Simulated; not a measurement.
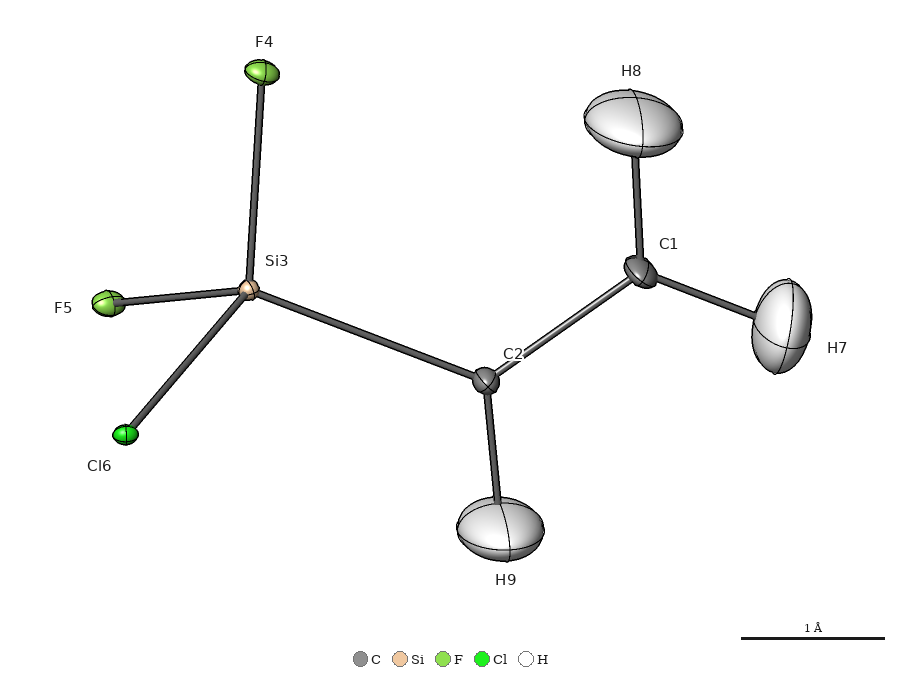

Displacement ellipsoids at the 50 % level, enlarged 1.5 times, from the internal vibrations of the free molecule (harmonic, no overall translation or rotation; no half-axis is drawn under 0.075 Å). Vibrations computed with RKS PBE0-D4/def2-TZVP. Temperature: 0 K (zero-point motion alone).

List U_eq and the three principal root-mean-square amplitudes for each kind of atom.

```tsv
atom	U_eq (Å²)	rms amplitudes (Å)
C1	0.0041	0.037, 0.057, 0.088
C2	0.0027	0.039, 0.043, 0.068
Si3	0.00099	0.028, 0.032, 0.034
F4	0.0022	0.035, 0.048, 0.054
F5	0.0020	0.036, 0.043, 0.054
Cl6	0.00094	0.024, 0.027, 0.039
H7	0.0199	0.087, 0.140, 0.180
H8	0.0287	0.081, 0.148, 0.240
H9	0.0255	0.081, 0.130, 0.230
```

The PBE0-D4/def2-TZVP vibrational analysis behind this (9 atoms in its input) took 2.5 min (wall time) on 4 threads (processor not recorded). The program was a development build.
